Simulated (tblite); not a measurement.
# Run report: SOF₂, relaxed scan

- system: SOF₂ (thionyl fluoride), SMILES O=S(F)F
- method: GFN2-xTB relaxed scan under a harmonic restraint, gas phase (tblite 0.8.0)

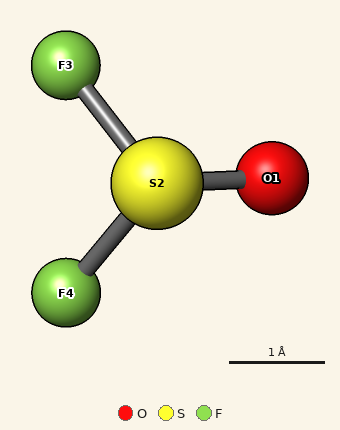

The structure as given in the input (ball-and-stick view, seen on its broad side; atoms are numbered from 1 in the order of the input).

**Input**
```
{"job": {"xc": "GFN2-xTB", "basis": "xTB", "coordinate": [["t", [3, 0, 2, 1], 0.3333333333333333], ["t", [0, 2, 3, 1], 0.3333333333333333], ["t", [2, 3, 0, 1], 0.3333333333333333]], "kind": "drive"}, "charge": 0, "multiplicity": 1}
O      1.329082    -0.383653    -0.254912
S      0.181586    -0.060587     0.497628
F     -0.412407     1.375848    -0.111434
F     -1.088028    -0.926834    -0.154137
```

The first line tells a small driver script what to run in tblite; the rest is the geometry in Å.

Run on 1 CPU thread, shared host.

Launch command:
```bash
OMP_NUM_THREADS=1 python <driver script> task.json out
```

**The program's output**
```
point  coordinate     E/eV
  0     44.700     -457.76300
  1     50.200     -457.61536
```

**Results in brief**

| quantity | value |
| --- | --- |
| outcome | converged |
| peak memory | 0.18 GiB |

Run time: the tblite run behind this (4 atoms in its input) took 0.06 s (wall time) on one thread of Arm Neoverse V1. The machine was shared with other jobs.
